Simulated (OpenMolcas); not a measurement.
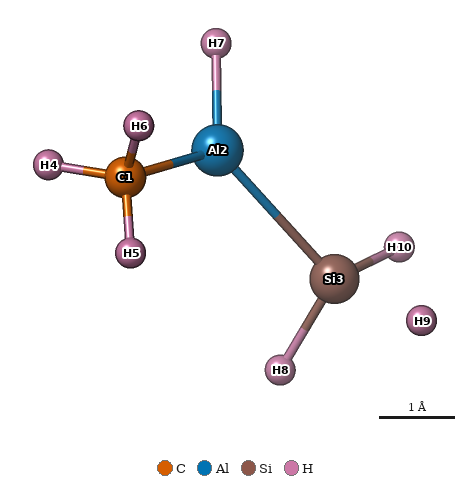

*The input geometry (ball-and-stick view, seen at a tilt; atoms are numbered from 1 in the order of the input). Sticks mark near contacts.*

## Single-point calculation of CH₇AlSi (part 1 of 3)

CH₇AlSi, computed with HF/cc-pVDZ, UHF (OpenMolcas 26.06).

A bond length was changed on purpose from its optimised value.

Input file
```
>>> EXPORT MOLCAS_PRINT=2

&GATEWAY
 BasLib = $CurrDir
 Coord = input.xyz
 Basis = cc-pVDZ
 Group = NoSym

&SEWARD

&SCF
 UHF
 Scramble = 0.25
 PrOrbitals = 1 2
```

File input.xyz
```
10

C     -1.379947     0.753499    -1.183350
Al     0.457553     0.095799    -1.111850
Si     1.210153    -1.321001     0.754450
H     -1.860747     0.445599    -2.118450
H     -2.002147     0.410399    -0.354350
H     -1.389547     1.849299    -1.181350
H      1.465353     0.495499    -2.278650
H      0.383353    -2.561301     0.850050
H      1.000200    -0.395000     2.448500
H      2.635053    -1.747301     0.659450
```

Machine: 1 thread of Intel Xeon @ 2.50GHz (Skylake/Cascade Lake), 176 GiB of memory available, shared host.

Launch command:
```bash
export MOLCAS_MEM=1860
pymolcas step1.inp > step1.log
```

Log
```
--- Start Module: gateway ---

                                              &GATEWAY

                       available to each process: 1.9 GB of memory, 1 thread

 Basis Set     1 Label: C.CC-PVDZ
 Basis set is read from library:.
 basistype.tbl is not found

 Basis Set     2 Label: AL.CC-PVDZ
 Basis set is read from library:.
 basistype.tbl is not found

 Basis Set     3 Label: SI.CC-PVDZ
 Basis set is read from library:.
 basistype.tbl is not found

 Basis Set     4 Label: H.CC-PVDZ
 Basis set is read from library:.
 basistype.tbl is not found

++    Symmetry information:
      ---------------------

                    Character Table for C1

                             E
                    a        1  x, y, xy, Rz, z, xz, Ry, yz, Rx, I
--

++    Basis set information:
      ----------------------

      Basis set label: C.CC-PVDZ.........

      Electronic valence basis set:
      ------------------
      Associated Effective Charge   6.000000 au
      Associated Actual Charge      6.000000 au
      Nuclear Model: Point charge

      Shell  nPrim  nBasis  Cartesian Spherical Contaminant
         s       9       3        X
         p       4       2        X
         d       1       1                 X

      Basis set label: AL.CC-PVDZ.........

      Electronic valence basis set:
      ------------------
      Associated Effective Charge  13.000000 au
      Associated Actual Charge     13.000000 au
      Nuclear Model: Point charge

      Shell  nPrim  nBasis  Cartesian Spherical Contaminant
         s      12       4        X
         p       8       3        X
         d       1       1                 X

      Basis set label: SI.CC-PVDZ.........

      Electronic valence basis set:
      ------------------
      Associated Effective Charge  14.000000 au
      Associated Actual Charge     14.000000 au
      Nuclear Model: Point charge

      Shell  nPrim  nBasis  Cartesian Spherical Contaminant
         s      12       4        X
         p       8       3        X
         d       1       1                 X

      Basis set label: H.CC-PVDZ.........

      Electronic valence basis set:
      ------------------
      Associated Effective Charge   1.000000 au
      Associated Actual Charge      1.000000 au
      Nuclear Model: Point charge

      Shell  nPrim  nBasis  Cartesian Spherical Contaminant
         s       4       2        X
         p       1       1        X
--

++    Molecular structure info:
      -------------------------

                    ************************************************
                    **** Cartesian Coordinates / bohr, angstrom ****
                    ************************************************

     Center  Label                x              y              z                     x              y              z
        1      C1              -2.607722       1.423907      -2.236207             -1.379947       0.753499      -1.183350
        2      AL2              0.864650       0.181034      -2.101092              0.457553       0.095799      -1.111850
        3      SI3              2.286858      -2.496330       1.425704              1.210153      -1.321001       0.754450
        4      H4              -3.516302       0.842060      -4.003290             -1.860747       0.445599      -2.118450
        5      H5              -3.783509       0.775542      -0.669624             -2.002147       0.410399      -0.354350
        6      H6              -2.625863       3.494669      -2.232428             -1.389547       1.849299      -1.181350
        7      H7               2.769116       0.936357      -4.306024              1.465353       0.495499      -2.278650
        8      H8               0.724432      -4.840157       1.606362              0.383353      -2.561301       0.850050
        9      H9               1.890104      -0.746442       4.626994              1.000200      -0.395000       2.448500
       10      H10              4.979528      -3.301920       1.246180              2.635053      -1.747301       0.659450

                    ***************************************
                    *    InterNuclear Distances / bohr    *
                    ***************************************

               1 C1            2 AL2           3 SI3           4 H4            5 H5            6 H6
    1 C1       0.000000
    2 AL2      3.690576        0.000000
    3 SI3      7.261870        4.650725        0.000000
    4 H4       2.070422        4.821624        8.619483        0.000000
    5 H5       2.063259        4.899788        7.207281        3.345019        0.000000
    6 H6       2.070845        4.814676        8.567895        3.311369        3.343075        0.000000
    7 H7       5.782061        3.009856        6.698405        6.293411        7.495743        6.320645
    8 H8       8.068896        6.243175        2.822647        9.040997        7.552333        9.768834
    9 H9       8.487897        6.868691        3.669848       10.307006        7.909519        9.242979
   10 H10      9.593062        6.345662        2.816324       10.812430        9.853265       10.776656

               7 H7            8 H8            9 H9           10 H10
    7 H7       0.000000
    8 H8       8.514996        0.000000
    9 H9       9.132541        5.219341        0.000000
   10 H10      7.326384        4.538915        5.244513        0.000000

                    *******************************************
                    *    InterNuclear Distances / angstrom    *
                    *******************************************

               1 C1            2 AL2           3 SI3           4 H4            5 H5            6 H6
    1 C1       0.000000
    2 AL2      1.952969        0.000000
    3 SI3      3.842816        2.461058        0.000000
    4 H4       1.095620        2.551493        4.561234        0.000000
    5 H5       1.091829        2.592856        3.813929        1.770108        0.000000
    6 H6       1.095844        2.547817        4.533935        1.752301        1.769079        0.000000
    7 H7       3.059735        1.592747        3.544643        3.330330        3.966576        3.344742
    8 H8       4.269876        3.303746        1.493681        4.784289        3.996522        5.169444
    9 H9       4.491602        3.634755        1.942000        5.454233        4.185537        4.891174
   10 H10      5.076430        3.357980        1.490334        5.721692        5.214123        5.702761

               7 H7            8 H8            9 H9           10 H10
    7 H7       0.000000
    8 H8       4.505942        0.000000
    9 H9       4.832732        2.761956        0.000000
   10 H10      3.876955        2.401890        2.775277        0.000000

                    **************************************
                    *    Valence Bond Angles / degree    *
                    **************************************
                          Atom centers                 Phi
                      4 H4       1 C1       5 H5       108.04
                      4 H4       1 C1       6 H6       106.18
                      5 H5       1 C1       6 H6       107.93
                      8 H8       3 SI3     10 H10      107.20
--

            Nuclear Potential Energy            126.36192425 au

--- Stop Module: gateway /rc=_RC_ALL_IS_WELL_ ---

--- Start Module: seward ---

                                              &SEWARD

                       available to each process: 1.9 GB of memory, 1 thread

               SEWARD will generate:
                  Multipole Moment integrals up to order  2
                  Kinetic Energy integrals
                  Nuclear Attraction integrals (point charge)
                  One-Electron Hamiltonian integrals
                  Velocity integrals
                  Orbital angular momentum around (  0.7628  -0.6854  -0.6404 )
                  Velocity quadrupole around (  0.7628  -0.6854  -0.6404 )
                  Two-Electron Repulsion integrals

                   Integrals are discarded if absolute value <: 1.00E-14
                   Integral cutoff threshold is set to       <: 1.00E-16

            Nuclear Potential Energy            126.36192425 au

      Basis set specifications :
      Symmetry species         a
      Basis functions           85

--- Stop Module: seward /rc=_RC_ALL_IS_WELL_ ---
--- Module seward spent 4 seconds ---

--- Start Module: scf ---

                                                &SCF

                       available to each process: 1.9 GB of memory, 1 thread

++    Input section:
      --------------

      Header of the integral files:

      Cartesian coordinates in angstrom:
      -----------------------------------------------------
      No.  Label        X            Y            Z
      -----------------------------------------------------
       1   C1        -1.37994700   0.75349900  -1.18335000
       2   AL2        0.45755300   0.09579900  -1.11185000
       3   SI3        1.21015300  -1.32100100   0.75445000
       4   H4        -1.86074700   0.44559900  -2.11845000
       5   H5        -2.00214700   0.41039900  -0.35435000
       6   H6        -1.38954700   1.84929900  -1.18135000
       7   H7         1.46535300   0.49549900  -2.27865000
       8   H8         0.38335300  -2.56130100   0.85005000
       9   H9         1.00020000  -0.39500000   2.44850000
      10   H10        2.63505300  -1.74730100   0.65945000
      -----------------------------------------------------
      Nuclear repulsion energy =  126.36192425
--

++    Orbital specifications:
      -----------------------

      Symmetry species               1
                                     a
      Frozen orbitals                0
      Occupied orbitals alpha       20
      Occupied orbitals beta        20
      Secondary orbitals alpha      65
      Secondary orbitals beta       65
      Deleted orbitals               0
      Total number of orbitals      85
      Number of basis functions     85
--

      Molecular charge                           0.000

++    Optimization specifications:
      ----------------------------

      SCF Algorithm: Conventional USCF
      D(i)-D(i-1) density differences are used
      Number of density matrices in core                 5
      Maximum number of NDDO SCF iterations            400
      Maximum number of HF SCF iterations              400
      Threshold for SCF energy change             1.00E-09
      Threshold for density matrix                1.00E-04
      Threshold for Fock matrix                   1.50E-04
      Threshold for linear dependence             1.00E-09
      Threshold at which DIIS is turned on        1.50E-01
      Maximum depth in the DIIS procedure                5
      Maximum depth in the BFGS Hessian update          30
      Threshold at which QNR/C2DIIS is turned on  7.50E-02
      Threshold for Norm(delta) (QNR/C2DIIS)      1.00E-03
      All orbitals punched on: UHFORB
--

      Input vectors read from INPORB
      Orbital file label: *Guess orbitals
      Start orbitals are scrambled in order to introduce symmetry breaking

++ Convergence information
                               UHF SCF        iterations: Energy and convergence statistics

Iter     Tot. SCF        One-elec.       Two-elec.     Energy      Max Dij or  Max Fij      DNorm      TNorm      AccCon     Time
         Energy          Energy          Energy        Change      Delta Norm                                                in Sec.
   1  -572.451653158 -1039.214009721   340.400432311   0.00E+00    4.08E-01*   8.82E-02*    9.17E+00   1.33E+02   None         0.
   2  -559.085249274 -1015.069543201   329.622369675   1.34E+01*   1.53E-01*   4.72E-01*    7.25E+01   1.31E+02   EDIIS        0.
   3  -572.717903905 -1045.448036014   346.368207856  -1.36E+01*   6.94E-02*   1.98E-02*    3.68E+00   1.34E+02   EDIIS        0.
   4  -572.737585620 -1044.362292500   345.262782627  -1.97E-02*   2.82E-02*   8.35E-03*    1.01E+00   1.34E+02   c2DIIS       0.
   5  -572.739775719 -1044.715704585   345.614004613  -2.19E-03*   3.89E-02*   4.17E-03*    3.20E-01   1.34E+02   QNRc2DIIS    0.
   6  -572.740080825 -1044.594774447   345.492769369  -3.05E-04*   4.34E-02*   2.66E-03*    8.73E-02   1.34E+02   QNRc2DIIS    0.
   7  -572.740231983 -1044.598927028   345.496770793  -1.51E-04*   2.87E-02*   1.24E-03*    9.29E-02   1.34E+02   QNRc2DIIS    0.
   8  -572.740282847 -1044.627879205   345.525672106  -5.09E-05*   2.30E-02*   6.64E-04*    5.65E-02   1.34E+02   QNRc2DIIS    0.
   9  -572.740304097 -1044.626217506   345.523989156  -2.13E-05*   7.05E-03*   2.87E-04*    4.33E-02   1.34E+02   QNRc2DIIS    0.
  10  -572.740309016 -1044.624237851   345.522004583  -4.92E-06*   1.11E-02*   2.16E-04*    1.37E-02   1.34E+02   QNRc2DIIS    0.
  11  -572.740314059 -1044.622444601   345.520206289  -5.04E-06*   7.28E-03*   1.07E-04     1.78E-02   1.34E+02   QNRc2DIIS    0.
  12  -572.740315897 -1044.623796828   345.521556679  -1.84E-06*   3.76E-03*   7.52E-05     1.18E-02   1.34E+02   QNRc2DIIS    0.
  13  -572.740316471 -1044.623885527   345.521644804  -5.74E-07*   1.04E-03*   2.02E-05     6.41E-03   1.34E+02   QNRc2DIIS    0.
  14  -572.740316540 -1044.623771785   345.521530993  -6.94E-08*   2.96E-04    8.90E-06     2.19E-03   1.34E+02   QNRc2DIIS    0.
  15  -572.740316548 -1044.623780998   345.521540197  -7.71E-09*   1.09E-04    4.21E-06     6.80E-04   1.34E+02   QNRc2DIIS    0.
  16  -572.740316549 -1044.623783037   345.521542236  -1.17E-09*   4.35E-05    1.41E-06     2.65E-04   1.34E+02   QNRc2DIIS    0.
  17  -572.740316549 -1044.623787007   345.521546206  -1.65E-10    1.16E-05    4.26E-07     1.10E-04   1.34E+02   QNRc2DIIS    0.

       Convergence after  17 Iterations
--

 *****************************************************************************************************************************
 *                                             SCF/KS-DFT Program, Final results                                             *
 *                                                       Final Results                                                       *
 *****************************************************************************************************************************

::    Total SCF energy                               -572.7403165492
      One-electron energy                           -1044.6237870075
      Two-electron energy                             345.5215462059
      Nuclear repulsion energy                        126.3619242525
      Kinetic energy (interpolated)                   572.4868433516
      Virial theorem                                    1.0004427581
      Total spin, S(S+1)                                0.0000000000
      Total spin, S                                     0.0000000000
      Max non-diagonal density matrix element           0.0000026797
      Max non-diagonal Fock matrix element              0.0000003180

      All orbitals with orbital energies smaller than  E(LUMO)+0.5 are printed

++    Molecular orbitals:
      -------------------

      Title: UHF orbitals (alpha)

      Molecular orbitals for symmetry species 1: a
```

Run time: the OpenMolcas run behind this (10 atoms in its input) needed 11 s of wall time on one thread of Intel Xeon Platinum 8259CL (Skylake/Cascade Lake). The machine was shared, so the time is rough.
